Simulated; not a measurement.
Run report: C2HF2 (charge +1), geometry relaxation

C2HF2, charge +1, computed with RKS PBE0-D4/def2-TZVP.

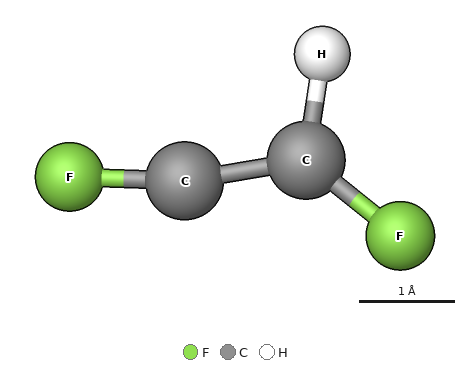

The starting structure (ball-and-stick view, seen at a tilt). Bond lengths as drawn: C–C 1.31 Å, C–F 1.22 to 1.29 Å and C–H 1.13 Å.

The input:
```yaml
crystal:
  periodic: [false, false, false]
  atoms:
    - { symbol: F, position_ang: [0.396303, -1.153777, 1.577693] }
    - { symbol: C, position_ang: [0.038607, -0.525313, 0.590637] }
    - { symbol: C, position_ang: [-0.127807, 0.289354, -0.42176] }
    - { symbol: F, position_ang: [-1.038714, 0.365998, -1.32918] }
    - { symbol: H, position_ang: [0.731611, 1.023738, -0.4174] }
total_charge: 1
basis:
  gaussian: { orbitals: def2-TZVP }
hamiltonian:
  xc: pbe0
  dispersion: d4
output:
  forces: true
relax:
  f_tol: 0.003
  max_steps: 120
```

Machine: 1 thread of Intel Xeon (Granite Rapids), 64 GiB of memory available, shared host.

Launched with:
```bash
dft run input.yaml --threads 1 --pin off --max-ram 2560MiB --backend cpu --events-out ev --progress --plain --runs-dir out
```

The program's output:
```
The last accepted step is kept in [file] (removed where the run ends without a failure and the disk answers)
Engine: dft, x86_64-unknown-linux-gnu
Functional definition: PBE0
  parameter a = 0.25
  parameter kappa = 0.804
  parameter beta = 0.06672455060314922
  exchange = (1 - a)*pbe_x(kappa = kappa, mu = beta*pi^2/3) + a*exact_x
  correlation = pbe_c(beta = beta)
716 factors; their error is unknown
mean field evaluation 1: about -7500.4527 eV, gradient 6.1e1 eV
mean field evaluation 2: about -7492.9951 eV, gradient 9.1e1 eV
mean field evaluation 4: about -7505.9118 eV, gradient 3.0e0 eV
mean field evaluation 8: about -7505.9253 eV, gradient 1.2e-1 eV
mean field evaluation 16: about -7505.9486 eV, gradient 4.8e-5 eV
mean field -7505.94863767 eV, -275.8385247198 hartree, gradient 4.8e-5 eV, S^2 0.000000; 0 other end points of the search recorded, 0 dependent functions left out
the calculation of the forces begins
reference -7505.94865647 eV, -275.8385254106 hartree; 15, 15 occupied and 115, 115 virtual orbitals, 716 factors
relax step   1: F+E_penalty+E_count = -7505.98509116 eV  Δ(F+E_penalty+E_count) = +0.000e0 eV  max|allowed force component| = 9.866e-1 eV/Å  Δτ_max = 0.0000 Å  (27 SCF iters, accepted)
these checks for a lower state are left out or cut short: starts, cluster_reference, orbital_swaps, neighbouring_geometries, increment
716 factors; their error is unknown
mean field -7505.98562388 eV, -275.8398839380 hartree, gradient 1.4e-5 eV, S^2 0.000000; 0 other end points of the search recorded, 0 dependent functions left out
the calculation of the forces begins
reference -7505.98564260 eV, -275.8398846259 hartree; 15, 15 occupied and 115, 115 virtual orbitals, 716 factors
relax step   2: F+E_penalty+E_count = -7506.02222288 eV  Δ(F+E_penalty+E_count) = -3.713e-2 eV  max|allowed force component| = 3.028e-1 eV/Å  Δτ_max = 0.0225 Å  (33 SCF iters, accepted)
these checks for a lower state are left out or cut short: starts, cluster_reference, orbital_swaps, neighbouring_geometries, increment
716 factors; their error is unknown
mean field -7505.98956882 eV, -275.8400289115 hartree, gradient 1.4e-5 eV, S^2 0.000000; 0 other end points of the search recorded, 0 dependent functions left out
the calculation of the forces begins
reference -7505.98958750 eV, -275.8400295981 hartree; 15, 15 occupied and 115, 115 virtual orbitals, 716 factors
relax step   3: F+E_penalty+E_count = -7506.02621856 eV  Δ(F+E_penalty+E_count) = -3.996e-3 eV  max|allowed force component| = 1.000e-1 eV/Å  Δτ_max = 0.0105 Å  (33 SCF iters, accepted)
these checks for a lower state are left out or cut short: starts, cluster_reference, orbital_swaps, neighbouring_geometries, increment
716 factors; their error is unknown
mean field evaluation 32: about -7505.9663 eV, gradient 6.0e-1 eV
mean field -7505.98982828 eV, -275.8400384466 hartree, gradient 1.3e-5 eV, S^2 0.000000; 0 other end points of the search recorded, 0 dependent functions left out
the calculation of the forces begins
reference -7505.98984695 eV, -275.8400391328 hartree; 15, 15 occupied and 115, 115 virtual orbitals, 716 factors
relax step   4: F+E_penalty+E_count = -7506.02647662 eV  Δ(F+E_penalty+E_count) = -2.581e-4 eV  max|allowed force component| = 1.082e-1 eV/Å  Δτ_max = 0.0064 Å  (34 SCF iters, accepted)
these checks for a lower state are left out or cut short: starts, cluster_reference, orbital_swaps, neighbouring_geometries, increment
716 factors; their error is unknown
mean field -7505.96668903 eV, -275.8391880947 hartree, gradient 1.4e-5 eV, S^2 0.000000; 0 other end points of the search recorded, 0 dependent functions left out
the calculation of the forces begins
reference -7505.96670769 eV, -275.8391887805 hartree; 15, 15 occupied and 115, 115 virtual orbitals, 716 factors
relax step   5: F+E_penalty+E_count = -7506.00337862 eV  Δ(F+E_penalty+E_count) = +2.310e-2 eV  max|allowed force component| = 4.928e-1 eV/Å  Δτ_max = 0.0596 Å  (33 SCF iters, rejected (line search))
these checks for a lower state are left out or cut short: starts, cluster_reference, orbital_swaps, neighbouring_geometries, increment
716 factors; their error is unknown
mean field -7505.99446537 eV, -275.8402088564 hartree, gradient 1.3e-5 eV, S^2 0.000000; 0 other end points of the search recorded, 0 dependent functions left out
the calculation of the forces begins
reference -7505.99448400 eV, -275.8402095413 hartree; 15, 15 occupied and 115, 115 virtual orbitals, 716 factors
relax step   6: F+E_penalty+E_count = -7506.03112549 eV  Δ(F+E_penalty+E_count) = -4.649e-3 eV  max|allowed force component| = 4.585e-2 eV/Å  Δτ_max = 0.0298 Å  (33 SCF iters, accepted)
these checks for a lower state are left out or cut short: starts, cluster_reference, orbital_swaps, neighbouring_geometries, increment
716 factors; their error is unknown
mean field -7505.99537796 eV, -275.8402423936 hartree, gradient 1.4e-5 eV, S^2 0.000000; 0 other end points of the search recorded, 0 dependent functions left out
the calculation of the forces begins
reference -7505.99539659 eV, -275.8402430781 hartree; 15, 15 occupied and 115, 115 virtual orbitals, 716 factors
relax step   7: F+E_penalty+E_count = -7506.03205684 eV  Δ(F+E_penalty+E_count) = -9.314e-4 eV  max|allowed force component| = 5.347e-2 eV/Å  Δτ_max = 0.0183 Å  (32 SCF iters, accepted)
these checks for a lower state are left out or cut short: starts, cluster_reference, orbital_swaps, neighbouring_geometries, increment
716 factors; their error is unknown
mean field evaluation 64: about -7505.9955 eV, gradient 4.8e-3 eV
mean field -7505.99548044 eV, -275.8402461596 hartree, gradient 1.3e-5 eV, S^2 0.000000; 0 other end points of the search recorded, 0 dependent functions left out
the calculation of the forces begins
reference -7505.99549907 eV, -275.8402468444 hartree; 15, 15 occupied and 115, 115 virtual orbitals, 716 factors
relax step   8: F+E_penalty+E_count = -7506.03215830 eV  Δ(F+E_penalty+E_count) = -1.015e-4 eV  max|allowed force component| = 5.807e-2 eV/Å  Δτ_max = 0.0057 Å  (34 SCF iters, accepted)
these checks for a lower state are left out or cut short: starts, cluster_reference, orbital_swaps, neighbouring_geometries, increment
716 factors; their error is unknown
mean field -7505.99554372 eV, -275.8402484852 hartree, gradient 1.3e-5 eV, S^2 0.000000; 0 other end points of the search recorded, 0 dependent functions left out
the calculation of the forces begins
reference -7505.99556235 eV, -275.8402491698 hartree; 15, 15 occupied and 115, 115 virtual orbitals, 716 factors
relax step   9: F+E_penalty+E_count = -7506.03221940 eV  Δ(F+E_penalty+E_count) = -6.111e-5 eV  max|allowed force component| = 1.372e-2 eV/Å  Δτ_max = 0.0010 Å  (35 SCF iters, accepted)
these checks for a lower state are left out or cut short: starts, cluster_reference, orbital_swaps, neighbouring_geometries, increment
716 factors; their error is unknown
mean field -7505.99554519 eV, -275.8402485391 hartree, gradient 1.3e-5 eV, S^2 0.000000; 0 other end points of the search recorded, 0 dependent functions left out
the calculation of the forces begins
reference -7505.99556382 eV, -275.8402492237 hartree; 15, 15 occupied and 115, 115 virtual orbitals, 716 factors
relax step  10: F+E_penalty+E_count = -7506.03222099 eV  Δ(F+E_penalty+E_count) = -1.585e-6 eV  max|allowed force component| = 7.833e-3 eV/Å  Δτ_max = 0.0002 Å  (35 SCF iters, accepted)
these checks for a lower state are left out or cut short: starts, cluster_reference, orbital_swaps, neighbouring_geometries, increment
716 factors; their error is unknown
mean field -7505.99554691 eV, -275.8402486024 hartree, gradient 1.3e-5 eV, S^2 0.000000; 0 other end points of the search recorded, 0 dependent functions left out
the calculation of the forces begins
reference -7505.99556554 eV, -275.8402492870 hartree; 15, 15 occupied and 115, 115 virtual orbitals, 716 factors
relax step  11: F+E_penalty+E_count = -7506.03222227 eV  Δ(F+E_penalty+E_count) = -1.284e-6 eV  max|allowed force component| = 1.012e-3 eV/Å  Δτ_max = 0.0001 Å  (35 SCF iters, accepted)
716 factors; their error is unknown
mean field evaluation 96: about -7494.0381 eV, gradient 8.8e1 eV
```

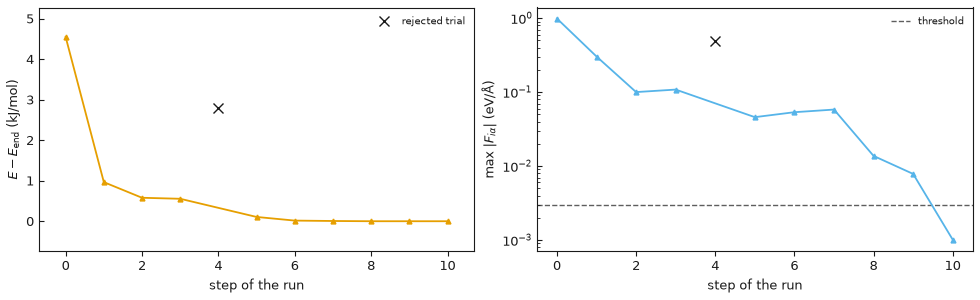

Progress of the relaxation, step by step (the first geometry is step 0 here and step 1 in the log).

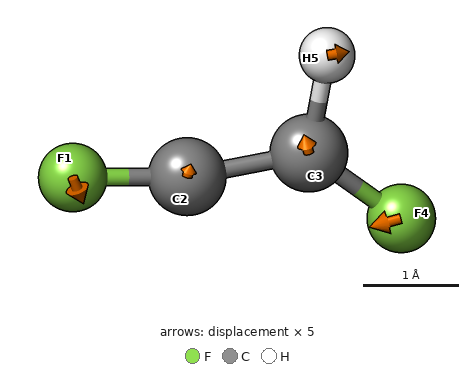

The starting structure with the displacements as orange arrows, magnified 5 times (ball-and-stick view, seen at a tilt). The two geometries are laid on each other by the best rigid fit. F4 moves most after the best rigid fit: 0.073 Å. Largest moves by element: F 0.073 Å, H 0.049 Å, C 0.046 Å. Among the contacts that change: C3–H5 1.130 → 1.104 Å, F1–C2 1.224 → 1.205 Å, C2–C3 1.310 → 1.293 Å. Among the angles that change: C2–C3–F4 132.2° → 127.6°, C2–C3–H5 107.7° → 111.9°, F1–C2–C3 168.5° → 172.2°. After 10 geometry steps the energy has fallen by 4.55 kJ/mol. Largest force component: 0.99 eV/Å at the start, 0.001 eV/Å at the end. The line search rejected the trial step at point 4 (counted from 0) and went back. (Atoms are counted from 1 in the order of the input.)

```
mean field -7505.99554691 eV, -275.8402486024 hartree, gradient 1.3e-5 eV, S^2 0.000000; 1 other end points of the search recorded, 0 dependent functions left out
the calculation of the forces begins
reference -7505.99556554 eV, -275.8402492870 hartree; 15, 15 occupied and 115, 115 virtual orbitals, 716 factors
Total energy: -7506.03224090 eV, -275.8415970817 hartree
Atom 0 at     0.337145    -1.176948     1.549292 Å, force    -0.000018     0.000406    -0.000717 eV/Å
Atom 1 at     0.061782    -0.503852     0.587883 Å, force    -0.000334     0.000149     0.000191 eV/Å
Atom 2 at    -0.088600     0.308772    -0.406421 Å, force     0.001012    -0.000387     0.000651 eV/Å
Atom 3 at    -1.034735     0.318116    -1.274985 Å, force    -0.000409    -0.000028    -0.000214 eV/Å
Atom 4 at     0.724408     1.053911    -0.455780 Å, force    -0.000251    -0.000140     0.000090 eV/Å
Dipole moment:     0.388671     0.078639     0.269625 e Å
```

Trajectory as extended XYZ (Å, eV, eV/Å), 11 frames, from step=1 to step=11:
```
5
Properties=species:S:1:pos:R:3:forces:R:3 step=1 energy=-7505.98509
F     0.3963   -1.1538    1.5777   -0.3996   0.5924  -0.9866
C     0.0386   -0.5253    0.5906    0.0792   0.2250  -0.1687
C    -0.1278    0.2894   -0.4218    0.4430  -0.2206   0.6360
F    -1.0387    0.3660   -1.3292    0.3835  -0.1892   0.5480
H     0.7316    1.0237   -0.4174   -0.5061  -0.4076  -0.0287
5
Properties=species:S:1:pos:R:3:forces:R:3 step=2 energy=-7506.02222
F     0.3864   -1.1449    1.5595   -0.1654   0.1449  -0.3028
C     0.0398   -0.5171    0.5831    0.0894  -0.0007   0.0799
C    -0.1199    0.2892   -0.4149    0.2113   0.0612   0.1320
F    -1.0315    0.3560   -1.3119    0.0296  -0.0839   0.1139
H     0.7253    1.0169   -0.4158   -0.1649  -0.1215  -0.0229
5
Properties=species:S:1:pos:R:3:forces:R:3 step=3 energy=-7506.02622
F     0.3797   -1.1458    1.5519   -0.0561  -0.0542   0.0231
C     0.0421   -0.5129    0.5824    0.0434   0.0014   0.0334
C    -0.1165    0.2939   -0.4098    0.1000   0.0633  -0.0473
F    -1.0289    0.3485   -1.3051   -0.0691  -0.0367   0.0079
H     0.7235    1.0163   -0.4194   -0.0182   0.0262  -0.0172
5
Properties=species:S:1:pos:R:3:forces:R:3 step=4 energy=-7506.02648
F     0.3781   -1.1476    1.5524   -0.0732  -0.0638   0.0171
C     0.0405   -0.5148    0.5829    0.1025   0.0196   0.0680
C    -0.1139    0.2943   -0.4082    0.0607   0.0894  -0.1082
F    -1.0277    0.3476   -1.3029   -0.0750  -0.0422   0.0074
H     0.7229    1.0204   -0.4242   -0.0150  -0.0030   0.0158
5
Properties=species:S:1:pos:R:3:forces:R:3 step=5 energy=-7506.00338 accepted=F
F     0.3538   -1.1399    1.5591    0.0801  -0.2621   0.1306
C     0.0550   -0.5187    0.5738    0.0442   0.0289   0.0425
C    -0.0743    0.2634   -0.4403   -0.4309   0.4928   0.1371
F    -1.0444    0.3549   -1.2750    0.1122  -0.1861  -0.1696
H     0.7100    1.0403   -0.4175    0.1944  -0.0735  -0.1405
5
Properties=species:S:1:pos:R:3:forces:R:3 step=6 energy=-7506.03113
F     0.3537   -1.1647    1.5517   -0.0043  -0.0373   0.0346
C     0.0556   -0.5081    0.5861   -0.0213   0.0213  -0.0401
C    -0.0991    0.3015   -0.4082    0.0222   0.0164   0.0021
F    -1.0318    0.3326   -1.2875   -0.0424  -0.0399   0.0034
H     0.7215    1.0387   -0.4422    0.0458   0.0395  -0.0001
5
Properties=species:S:1:pos:R:3:forces:R:3 step=7 energy=-7506.03206
F     0.3400   -1.1741    1.5492   -0.0209   0.0148  -0.0354
C     0.0598   -0.5044    0.5862    0.0362  -0.0181   0.0535
C    -0.0896    0.3090   -0.4075   -0.0491  -0.0533   0.0109
F    -1.0355    0.3187   -1.2762    0.0158   0.0197  -0.0065
H     0.7253    1.0508   -0.4517    0.0180   0.0369  -0.0226
5
Properties=species:S:1:pos:R:3:forces:R:3 step=8 energy=-7506.03216
F     0.3365   -1.1771    1.5489    0.0078  -0.0044   0.0113
C     0.0622   -0.5035    0.5877   -0.0068  -0.0189   0.0146
C    -0.0890    0.3083   -0.4063    0.0581   0.0540  -0.0047
F    -1.0348    0.3176   -1.2744   -0.0250   0.0011  -0.0239
H     0.7251    1.0546   -0.4559   -0.0340  -0.0318   0.0027
5
Properties=species:S:1:pos:R:3:forces:R:3 step=9 energy=-7506.03222
F     0.3370   -1.1769    1.5494   -0.0002   0.0003  -0.0014
C     0.0618   -0.5040    0.5878    0.0005   0.0033  -0.0019
C    -0.0885    0.3088   -0.4065    0.0074  -0.0050   0.0137
F    -1.0346    0.3181   -1.2748   -0.0108  -0.0001  -0.0107
H     0.7243    1.0540   -0.4559    0.0030   0.0015   0.0003
5
Properties=species:S:1:pos:R:3:forces:R:3 step=10 energy=-7506.03222
F     0.3372   -1.1769    1.5493   -0.0005   0.0008  -0.0019
C     0.0618   -0.5039    0.5878    0.0012  -0.0002   0.0022
C    -0.0886    0.3088   -0.4065    0.0061  -0.0021   0.0076
F    -1.0347    0.3181   -1.2749   -0.0077   0.0006  -0.0078
H     0.7244    1.0539   -0.4557    0.0010   0.0008  -0.0001
5
Properties=species:S:1:pos:R:3:forces:R:3 step=11 energy=-7506.03222
F     0.3371   -1.1769    1.5493    0.0000   0.0004  -0.0007
C     0.0618   -0.5039    0.5879   -0.0003   0.0001   0.0002
C    -0.0886    0.3088   -0.4064    0.0010  -0.0004   0.0007
F    -1.0347    0.3181   -1.2750   -0.0004   0.0000  -0.0002
H     0.7244    1.0539   -0.4558   -0.0003  -0.0001   0.0001
```

Results in brief:

| quantity | value |
| --- | --- |
| outcome | converged |
| total energy | −7506.0322 eV |
| mean-field energy | −7505.9956 eV |
| largest force (length of the vector) at the end | 0.001 eV/Å |
| wall time | 17 s |
| peak memory | 0.22 GiB |
